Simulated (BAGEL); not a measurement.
**CH2BNS (BH2(NCS)) at HF/STO-3G (density fitting with qzvpp-jkfit)**

What is the energy change on altering one bond length of CH2BNS (BH2(NCS)) at HF/STO-3G (density fitting with qzvpp-jkfit)? 

The results are computed with BAGEL 1.2.2.

### 1 The molecule

The species is CH2BNS (6 atoms), typed as a singlet with charge 0. SMILES: `[H]B([H])N=C=S`. Geometry: a GFN2-xTB relaxation, a rough one for these elements and not checked as a minimum.

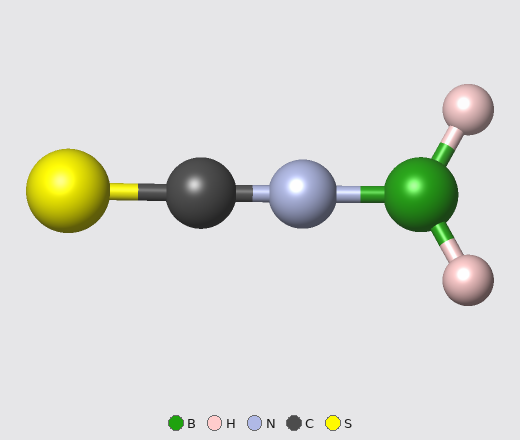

The structure, seen from a chosen angle (boron green, hydrogen pink, nitrogen light blue, carbon dark grey, sulfur yellow).

### 2 The energy at HF/STO-3G (density fitting with qzvpp-jkfit)

calc.json reads:

```json
{ "bagel" : [

{
  "title" : "molecule",
  "basis" : "sto-3g",
  "df_basis" : "qzvpp-jkfit",
  "angstrom" : true,
  "geometry" : [
    { "atom" : "B", "xyz" : [       0.581050,       1.005240,       0.001890 ] },
    { "atom" : "H", "xyz" : [       1.749080,       0.969150,       0.056740 ] },
    { "atom" : "H", "xyz" : [      -0.032790,       2.000720,      -0.034780 ] },
    { "atom" : "N", "xyz" : [      -0.109060,      -0.189310,      -0.025940 ] },
    { "atom" : "C", "xyz" : [      -0.703620,      -1.221890,      -0.013120 ] },
    { "atom" : "S", "xyz" : [      -1.484660,      -2.563910,       0.015210 ] }
  ]
},

{ "title" : "hf" },

{ "title" : "print", "file" : "orbitals.molden", "orbitals" : true }

]}
```

Started as:

```console
$ BAGEL_NUM_THREADS=1 BAGEL calc.json > calc.out
```

What it wrote:

```text
* using 1 threads per process

  ===============================================================
  ===============================================================

  *** Geometry ***

  { "atom" : "B", "xyz" : [      1.098025,      1.899628,      0.003572 ] },
  { "atom" : "H", "xyz" : [      3.305282,      1.831428,      0.107223 ] },
  { "atom" : "H", "xyz" : [     -0.061964,      3.780813,     -0.065725 ] },
  { "atom" : "N", "xyz" : [     -0.206094,     -0.357744,     -0.049019 ] },
  { "atom" : "C", "xyz" : [     -1.329649,     -2.309037,     -0.024793 ] },
  { "atom" : "S", "xyz" : [     -2.805601,     -4.845088,      0.028743 ] },

  Number of auxiliary basis functions:      391

  Since a DF basis is specified, we compute 2- and 3-index integrals:
    o Being stored without compression. Storage requirement is 0.002 GB

  Number of basis functions:       26
  Number of electrons      :       36

    * METHOD: MOLECULE                             0.09

  *** RHF ***

  === Nuclear Repulsion ===
   116.4460715352

      * DIIS with orbital gradients will be used.

  === RHF iteration (sto-3g) ===
      0       -509.75288353          0.01973846           0.01
      1       -509.81226217          0.01200978           0.01
      2       -509.84016396          0.00175927           0.01
      3       -509.84104626          0.00081844           0.01
      4       -509.84125624          0.00027828           0.01
      5       -509.84131068          0.00012820           0.01
      6       -509.84133039          0.00003607           0.01
      7       -509.84133176          0.00001344           0.01
      8       -509.84133190          0.00000244           0.01
      9       -509.84133191          0.00000089           0.01
     10       -509.84133191          0.00000045           0.01
     11       -509.84133191          0.00000014           0.01
     12       -509.84133191          0.00000006           0.01
     13       -509.84133191          0.00000003           0.01
     14       -509.84133191          0.00000001           0.01
     15       -509.84133191          0.00000001           0.01
    * SCF iteration converged.

    * Permanent dipole moment:
           (   -0.067855,    -0.113674,    -0.002016) a.u.

    * METHOD: HF                                   0.22

    * METHOD: PRINT                                0.00

  ===============================================================
```

Run time: 0.46 s. Hardware: 1 thread of Arm Neoverse V2, shared host; peak memory 0.083 GiB.

### 3 The distorted shape, same level

input.json reads:

```json
{ "bagel": [

{
  "title": "molecule",
  "basis": "sto-3g",
  "df_basis": "qzvpp-jkfit",
  "angstrom": "true",
  "geometry": [
    { "atom": "B", "xyz": [       1.409201,       2.438733,       0.035287 ] },
    { "atom": "H", "xyz": [       2.577231,       2.402643,       0.090137 ] },
    { "atom": "H", "xyz": [       0.795361,       3.434213,      -0.001383 ] },
    { "atom": "N", "xyz": [      -0.109060,      -0.189310,      -0.025940 ] },
    { "atom": "C", "xyz": [      -0.703620,      -1.221890,      -0.013120 ] },
    { "atom": "S", "xyz": [      -1.484660,      -2.563910,       0.015210 ] }
  ]
},

{ "title": "hf" },

{ "title": "print", "file": "orbitals.molden", "orbitals": "true" }

]}
```

Started as:

```console
$ BAGEL_NUM_THREADS=1 BAGEL input.json > input.out
```

What it wrote:

```text
* using 1 threads per process

  ===============================================================
  ===============================================================

  *** Geometry ***

  { "atom" : "B", "xyz" : [      2.663004,      4.608537,      0.066683 ] },
  { "atom" : "H", "xyz" : [      4.870261,      4.540337,      0.170334 ] },
  { "atom" : "H", "xyz" : [      1.503014,      6.489722,     -0.002613 ] },
  { "atom" : "N", "xyz" : [     -0.206094,     -0.357744,     -0.049019 ] },
  { "atom" : "C", "xyz" : [     -1.329649,     -2.309037,     -0.024793 ] },
  { "atom" : "S", "xyz" : [     -2.805601,     -4.845088,      0.028743 ] },

  Number of auxiliary basis functions:      391

  Since a DF basis is specified, we compute 2- and 3-index integrals:
    o Being stored without compression. Storage requirement is 0.002 GB

  Number of basis functions:       26
  Number of electrons      :       36

    * METHOD: MOLECULE                             0.09

  *** RHF ***

  === Nuclear Repulsion ===
   100.8405110535

      * DIIS with orbital gradients will be used.

  === RHF iteration (sto-3g) ===
      0       -509.33950403          0.02499190           0.01
      1       -506.21341479          0.05429628           0.01
      2       -509.36764887          0.02258208           0.01
      3       -509.45498286          0.00615202           0.01
      4       -509.47438977          0.00349303           0.01
      5       -509.48630667          0.00200521           0.01
      6       -509.49547424          0.00228130           0.01
      7       -509.49883220          0.00374061           0.01
      8       -509.50035058          0.00290000           0.01
      9       -509.50309059          0.00274226           0.01
     10       -509.50533181          0.00107585           0.01
     11       -509.50570842          0.00042748           0.01
     12       -509.50579026          0.00028395           0.01
     13       -509.50584465          0.00023307           0.01
     14       -509.50588802          0.00006814           0.01
     15       -509.50589337          0.00002267           0.01
     16       -509.50589358          0.00001254           0.01
     17       -509.50589365          0.00000411           0.01
     18       -509.50589366          0.00000254           0.01
     19       -509.50589366          0.00000166           0.01
     20       -509.50589367          0.00000154           0.01
     21       -509.50589367          0.00000147           0.01
     22       -509.50589368          0.00000142           0.01
     23       -509.50589369          0.00000140           0.01
     24       -509.50589372          0.00000135           0.01
     25       -509.50589383          0.00000111           0.01
     26       -509.50589396          0.00000121           0.01
     27       -509.50589394          0.00000071           0.01
     28       -509.50589397          0.00000067           0.01
     29       -509.50589399          0.00000070           0.01
     30       -509.50589399          0.00000031           0.01
     31       -509.50589399          0.00000009           0.01
     32       -509.50589399          0.00000007           0.01
     33       -509.50589399          0.00000004           0.01
     34       -509.50589399          0.00000004           0.01
     35       -509.50589399          0.00000004           0.01
     36       -509.50589399          0.00000004           0.01
     37       -509.50589399          0.00000003           0.01
     38       -509.50589399          0.00000003           0.01
     39       -509.50589399          0.00000003           0.01
     40       -509.50589399          0.00000003           0.01
     41       -509.50589399          0.00000002           0.01
     42       -509.50589399          0.00000001           0.01
     43       -509.50589399          0.00000001           0.01
    * SCF iteration converged.

    * Permanent dipole moment:
           (   -1.532702,    -2.635079,    -0.092242) a.u.

    * METHOD: HF                                   0.51

    * METHOD: PRINT                                0.00

  ===============================================================
```

It took 0.76 s on 1 thread of Arm Neoverse V2, shared host; peak memory 0.083 GiB.

### 4 What came out

At HF/STO-3G (density fitting with qzvpp-jkfit):

| quantity | value |
| --- | --- |
| first shape: total energy | -509.84133 Eh |
| first shape: dipole moment | 0.34 D |
| first shape: HOMO energy | -6.83 eV |
| first shape: LUMO energy | 4.94 eV |
| first shape: HOMO–LUMO gap | 11.77 eV |
| distorted shape: total energy | -509.50589 Eh |
| distorted shape: dipole moment | 7.75 D |
| distorted shape: HOMO energy | -3.34 eV |
| distorted shape: LUMO energy | 0.32 eV |
| distorted shape: HOMO–LUMO gap | 3.67 eV |
| energy change with the B1–N4 bond stretched from 1.380 to 3.036 Å | 9.128 eV |

What this shows: One bond (distorted shape) is far stretched, which a spin-restricted single reference describes badly; a broken-symmetry solution may lie lower. With the B1–N4 bond stretched from 1.380 to 3.036 Å the energy rises by 9.13 eV (881 kJ/mol). The first shape isn't relaxed at this level, so the change isn't measured from a minimum. A restricted reference can't describe the breaking bond well at this length.
